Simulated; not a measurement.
System: CH$_{4}$AlClO···H$_{2}$.

```xyz
10

Al   -0.3829   -0.5072    0.2013
H     0.9256    1.0876    1.5373
C     0.2589    0.1653   -1.4901
O    -1.6892    0.2345    0.9811
H     1.4524    0.5524    1.4973
Cl    0.3615   -2.3080    1.0113
H     1.3436    0.0635   -1.5745
H    -0.0039    1.2174   -1.6235
H    -0.1826   -0.3942   -2.3202
H    -2.0833   -0.1113    1.7802
```

The product side of a reaction path; geometry: PBE0-D4/def2-TZVP.

Method: RKS PBE0-D4/def2-TZVPP.

**What can the converged electron density and electron localisation function tell about the bonding?**

Al–O (1.69 Å): the density is about 0.92 e/Å³ at the midpoint; the ELF peaks at about 0.85 in the valence shell of O, 0.6 Å from its nucleus, and is about 0.45 at the midpoint.
C–Al (1.93 Å): the density is about 0.75 e/Å³ at the midpoint; the ELF peaks at about 0.95 between the atoms; a shared but strongly polarised pair.
Al–Cl (2.11 Å): ρ at the midpoint is about 0.72 e/Å³; the ELF peaks at about 0.85 in the valence shell of Cl, 0.9 Å from its nucleus, and is about 0.80 at the midpoint.
O–H (0.96 Å): ρ at the midpoint is about 3.8 e/Å³; the ELF climbs to about 1 towards the hydrogen, as it does in any bond to H: an ordinary covalent bond to hydrogen.

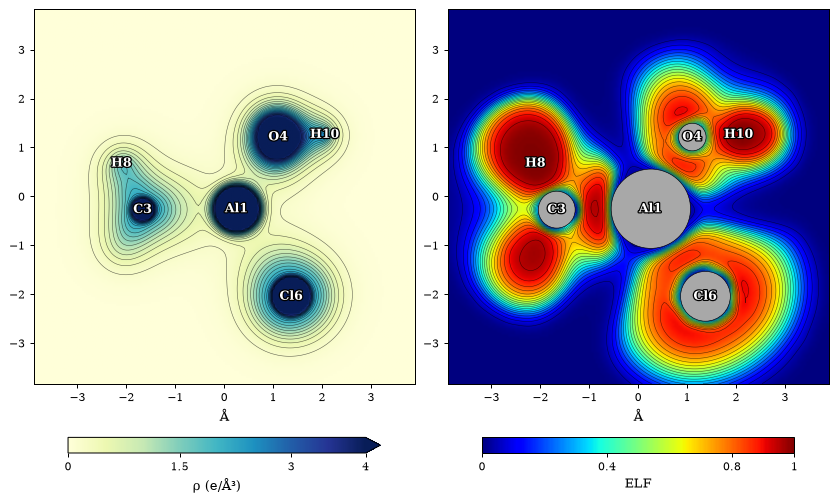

Computed electron density and electron localisation function on the plane of atoms Al1, O4 and H10, in this order. Grey discs cover the atomic cores in the ELF map. 

The PBE0-D4/def2-TZVPP run behind this (10 atoms in its input) needed 4.9 s of wall time on 4 threads of Intel Xeon at 2.5 GHz. Launch command: `dft run in.yaml --threads 4 --pin off --events-out ev --progress --plain --max-ram 9574MiB`. The host was shared, so the time is rough. The program was a development build.
